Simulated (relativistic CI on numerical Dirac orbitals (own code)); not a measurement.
**Fe²⁺: relativistic CI calculation**

Fe²⁺. Computed at this level: Dirac-Coulomb-Breit CI, KLI orbitals optimised for each configuration, model QED (radiative potential, 1s self-energy scaled to tabulated hydrogen-like ionisation energies), valence Slater integrals scaled by 0.8, multiplet model of core-to-valence dipole absorption (relativistic CI on numerical Dirac orbitals, in-house).

**Input file**
```
atom Fe  Z=26  charge=2  electrons=24
nucleus A=56  rms_radius_fm=3.7377
hamiltonian dirac-coulomb  breit=on  qed=on  c_scale=1
orbitals kli  potential=per-configuration
slater_scale 0.8
correlation none
mixing on
configurations
  [Ar] 3d6
  [Ne] 3s2 3p5 3d7
end
absorption M2,3 T=300 lorentz=1.2 gauss=0.3
crystal_field free
```

The program writes its results to a structured record and prints no log; tables and figures of this report are taken from that record.

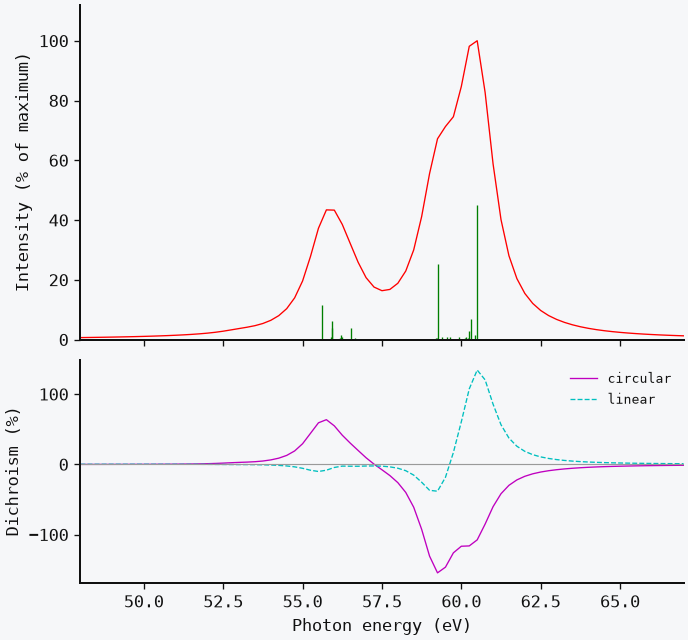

Fig. 1: M₂,₃ X-ray absorption of Fe²⁺, [Ar] 3d⁶, in no crystal field (free ion). Sticks are the strongest transitions, on a scale of their own. Multiplet model: relativistic Dirac–Coulomb–Breit theory, one configuration a step, Slater integrals scaled by 0.8, 300 K, Voigt broadening (Lorentzian 1.2 eV, Gaussian 0.3 eV full widths), computed with a radial Dirac CI code. Dichroism is for the ground state at zero temperature, magnetised by an exchange field of 10 meV on Sz (linear: z less the mean of x and y). The main maxima lie at 55.9 eV (43) and 60.4 eV (100), heights in % of the largest; the centroid is at 59.0 eV. The ground state has S = 2.00. The circular dichroism (Δm = −1 less Δm = +1) is largest at 59.2 eV, −155 % of the isotropic maximum. The magnetised ground state has ⟨Lz⟩ = −2.00 and ⟨Sz⟩ = −2.00.

**Summary**

```tsv
quantity	value
outcome	converged
hardware	1 CPU thread, shared host
CPU time	0.57 s
```

**Notes**

Limits: free-ion energies, so absolute edge positions are off by a few eV from solids; core and valence shell share one n, so the strongest features autoionise and are far broader and can lie several eV off in experiment.
